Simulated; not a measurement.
# Nudged elastic band of SiH$_{6}$O (part 1 of 2)

The run: nudged elastic band of SiH$_{6}$O. Method and program: RKS B3LYP-D4/def2-SVP.

The run did not end well. One setting was made poor on purpose. It belongs to a series of runs on one base structure; here: band between the two ends.

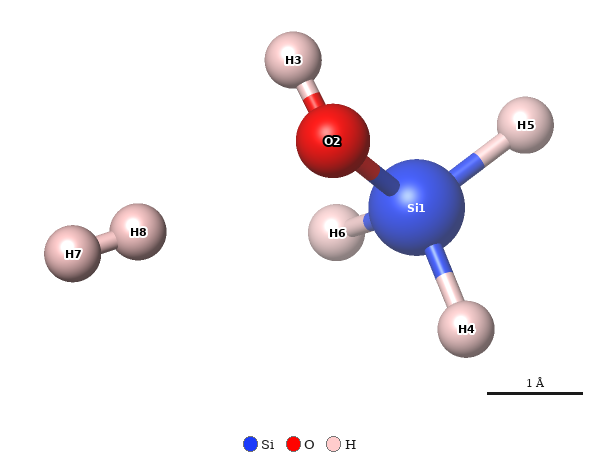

Figure 1. The starting structure (ball-and-stick view, seen at a tilt; atoms are numbered from 1 in the order of the input). Bond lengths as drawn: H–H 0.76 Å, H–O 0.96 Å, H–Si 1.48 to 1.49 Å and O–Si 1.67 Å.

**Input**
```yaml
crystal:
  periodic: [false, false, false]
  atoms:
    - { symbol: Si, position_ang: [-0.33158, 0.475927, -0.190524] }
    - { symbol: O, position_ang: [0.06455, -0.034945, 1.353107] }
    - { symbol: H, position_ang: [-0.658757, -0.284315, 1.941151] }
    - { symbol: H, position_ang: [0.955676, 0.786138, -0.862659] }
    - { symbol: H, position_ang: [-1.188748, 1.700367, -0.161077] }
    - { symbol: H, position_ang: [-1.062162, -0.578985, -0.957468] }
    - { symbol: H, position_ang: [1.628388, -2.755238, 2.009989] }
    - { symbol: H, position_ang: [1.323032, -2.078348, 1.835381] }
basis:
  gaussian: { orbitals: def2-SVP }
hamiltonian:
  xc: b3lyp
  dispersion: d4
neb:
  order_check: false
  images: 9
  f_tol: 0.03
  max_iterations: 3
  final_atoms:
    - { symbol: Si, position_ang: [0.3500353, 0.08373397, -0.42284225] }
    - { symbol: O, position_ang: [-0.48923007, -0.68150428, 2.41431236] }
    - { symbol: H, position_ang: [-0.96591702, -1.47689489, 2.13816004] }
    - { symbol: H, position_ang: [0.79322637, 0.40190051, -1.81511727] }
    - { symbol: H, position_ang: [0.27678161, 1.34897934, 0.3518703] }
    - { symbol: H, position_ang: [-0.97930609, -0.58208634, -0.50924426] }
    - { symbol: H, position_ang: [1.35588001, -0.8481363, 0.16394849] }
    - { symbol: H, position_ang: [0.38892889, -1.01539102, 2.64681259] }
  initial_path:
    images:
      - { positions_ang: [[-0.33158, 0.475927, -0.190524], [0.06455, -0.034945, 1.353107], [-0.658757, -0.284315, 1.941151], [0.955676, 0.786138, -0.862659], [-1.188748, 1.700367, -0.161077], [-1.062162, -0.578985, -0.957468], [1.628388, -2.755238, 2.009989], [1.323032, -2.078348, 1.835381]] }
      - { positions_ang: [[-0.27173675, 0.39255107, -0.14385916], [0.06424149, -0.0567559, 1.49455903], [-0.69239203, -0.32156729, 2.03466995], [1.0285431, 0.65435135, -0.79081999], [-1.10168881, 1.61693965, -0.18668334], [-0.99588531, -0.68066388, -0.87172588], [1.48761597, -2.47843067, 1.69040084], [1.21170134, -1.89582332, 1.74135856]] }
      - { positions_ang: [[-0.21189349, 0.30917514, -0.09719432], [0.06393298, -0.07856681, 1.63601105], [-0.72602705, -0.35881958, 2.1281889], [1.10141019, 0.52256469, -0.71898098], [-1.01462962, 1.53351231, -0.21228968], [-0.92960863, -0.78234276, -0.78598376], [1.34684393, -2.20162335, 1.37081269], [1.10037068, -1.71329864, 1.64733611]] }
      - { positions_ang: [[-0.15205024, 0.22579921, -0.05052948], [0.06362447, -0.10037771, 1.77746308], [-0.75966208, -0.39607187, 2.22170785], [1.17427729, 0.39077804, -0.64714197], [-0.92757043, 1.45008496, -0.23789603], [-0.86333194, -0.88402165, -0.70024164], [1.2060719, -1.92481602, 1.05122453], [0.98904002, -1.53077397, 1.55331367]] }
      - { positions_ang: [[-0.09220699, 0.14242328, -0.00386464], [0.06331597, -0.12218861, 1.9189151], [-0.7932971, -0.43332416, 2.31522679], [1.24714439, 0.25899139, -0.57530296], [-0.84051124, 1.36665762, -0.26350237], [-0.79705525, -0.98570053, -0.61449952], [1.06529987, -1.64800869, 0.73163637], [0.87770936, -1.34824929, 1.45929122]] }
      - { positions_ang: [[-0.03236373, 0.05904735, 0.0428002], [0.06300746, -0.14399952, 2.06036713], [-0.82693213, -0.47057645, 2.40874574], [1.32001148, 0.12720473, -0.50346396], [-0.75345204, 1.28323027, -0.28910871], [-0.73077856, -1.08737941, -0.5287574], [0.92452783, -1.37120137, 0.41204822], [0.7663787, -1.16572461, 1.36526878]] }
      - { positions_ang: [[0.04411607, 0.06398468, -0.05032829], [-0.04744005, -0.25150047, 2.13115617], [-0.85472911, -0.67184014, 2.3546286], [1.21465446, 0.18214389, -0.76579462], [-0.54740531, 1.29638008, -0.16091291], [-0.78048407, -0.9863208, -0.52485477], [1.01079827, -1.26658835, 0.36242827], [0.69088874, -1.13565789, 1.62157754]] }
      - { positions_ang: [[0.12059588, 0.068922, -0.14345678], [-0.15788755, -0.35900142, 2.20194522], [-0.88252609, -0.87310383, 2.30051146], [1.10929744, 0.23708304, -1.02812528], [-0.34135858, 1.3095299, -0.03271711], [-0.83018957, -0.88526218, -0.52095214], [1.0970687, -1.16197534, 0.31280832], [0.61539877, -1.10559117, 1.8778863]] }
      - { positions_ang: [[0.19707569, 0.07385932, -0.23658527], [-0.26833506, -0.46650237, 2.27273427], [-0.91032307, -1.07436751, 2.24639432], [1.00394042, 0.2920222, -1.29045594], [-0.13531185, 1.32267971, 0.09547869], [-0.87989508, -0.78420357, -0.51704952], [1.18333914, -1.05736233, 0.26318838], [0.53990881, -1.07552445, 2.13419507]] }
      - { positions_ang: [[0.27355549, 0.07879665, -0.32971376], [-0.37878256, -0.57400333, 2.34352332], [-0.93812004, -1.2756312, 2.19227718], [0.89858339, 0.34696135, -1.55278661], [0.07073488, 1.33582953, 0.2236745], [-0.92960058, -0.68314495, -0.51314689], [1.26960958, -0.95274931, 0.21356843], [0.46441885, -1.04545773, 2.39050383]] }
      - { positions_ang: [[0.3500353, 0.08373397, -0.42284225], [-0.48923007, -0.68150428, 2.41431236], [-0.96591702, -1.47689489, 2.13816004], [0.79322637, 0.40190051, -1.81511727], [0.27678161, 1.34897934, 0.3518703], [-0.97930609, -0.58208634, -0.50924426], [1.35588001, -0.8481363, 0.16394849], [0.38892889, -1.01539102, 2.64681259]] }
```

Hardware: 1 thread of Arm Neoverse V2, 24 GiB of memory available, shared host.

Launch command:
```bash
dft run input.yaml --threads 1 --pin off --max-ram 2048MiB --backend cpu --events-out ev --progress --plain --runs-dir out
```

**Log**
```
Engine: dft, aarch64-unknown-linux-gnu
Functional definition: B3LYP
  parameter a0 = 0.2
  parameter ax = 0.72
  parameter ac = 0.81
  exchange = (1 - a0 - ax)*slater_x + ax*b88_x + a0*exact_x
  correlation = (1 - ac)*vwn_rpa_c + ac*lyp_c
640 factors; integrals over basis functions are off by at most 3.3e-4 eV
mean field evaluation 1: about -10015.0431 eV, gradient 4.7e1 eV
mean field evaluation 2: about -10005.7916 eV, gradient 8.4e1 eV
mean field evaluation 4: about -10019.0181 eV, gradient 7.8e-1 eV
mean field evaluation 8: about -10019.0177 eV, gradient 3.6e-3 eV
mean field -10019.01770847 eV, -368.1921096521 hartree, gradient 1.1e-5 eV, S^2 0.000000; 0 other end points of the search recorded, 0 dependent functions left out
the calculation of the forces begins
reference -10019.01795215 eV, -368.1921186073 hartree; 14, 14 occupied and 48, 48 virtual orbitals, 640 factors
643 factors; integrals over basis functions are off by at most 1.3e-3 eV
mean field evaluation 16: about -10018.5259 eV, gradient 2.6e0 eV
mean field -10018.54451049 eV, -368.1747199471 hartree, gradient 6.6e-5 eV, S^2 0.000000; 0 other end points of the search recorded, 0 dependent functions left out
[... from here on the field's lines of each further geometry are left out, up to the last ...]
NEB iter   1: max|band force component| = 7.034e0 eV/Å  barrier→ = 3.5307 eV  barrier← = 3.0553 eV  Δτ_max = 0.2000 Å  (231 SCF iters)
NEB iter   2: max|band force component| = 2.364e0 eV/Å  barrier→ = 2.5018 eV  barrier← = 2.0264 eV  Δτ_max = 0.1994 Å  (221 SCF iters)
the calculation of the forces begins
reference -10018.33254682 eV, -368.1669304259 hartree; 14, 14 occupied and 48, 48 virtual orbitals, 642 factors
these checks for a lower state are left out or cut short: starts, cluster_reference, orbital_swaps, neighbouring_geometries, increment
643 factors; integrals over basis functions are off by at most 1.2e-3 eV
mean field -10018.51592913 eV, -368.1736696014 hartree, gradient 7.8e-6 eV, S^2 0.000000; 0 other end points of the search recorded, 0 dependent functions left out
the calculation of the forces begins
reference -10018.51615483 eV, -368.1736778957 hartree; 14, 14 occupied and 48, 48 virtual orbitals, 643 factors
NEB iter   3: max|band force component| = 1.539e0 eV/Å  barrier→ = 2.2241 eV  barrier← = 1.7487 eV  Δτ_max = 0.1446 Å  (211 SCF iters)
```

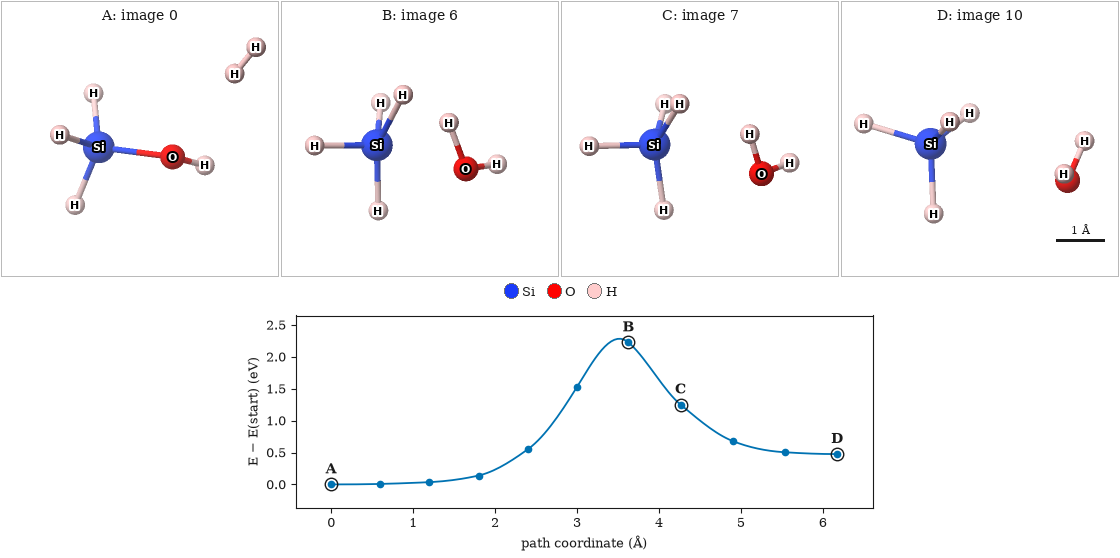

Figure 2. Images of the last band (counted from 0; ball-and-stick, seen at a tilt) above the energy along the path; the line is a cubic interpolation that uses the forces. The highest image is number 6, 2.224 eV above the start and 1.749 eV above the end; the end lies 0.475 eV above the start. The path is 6.17 Å long. The band had not converged after 3 iterations.

Timing: the B3LYP-D4/def2-SVP path search behind this (8 atoms in its input) lasted 36 s of wall time on one thread of Arm Neoverse V2. The machine was shared with other jobs. The program was a development build.
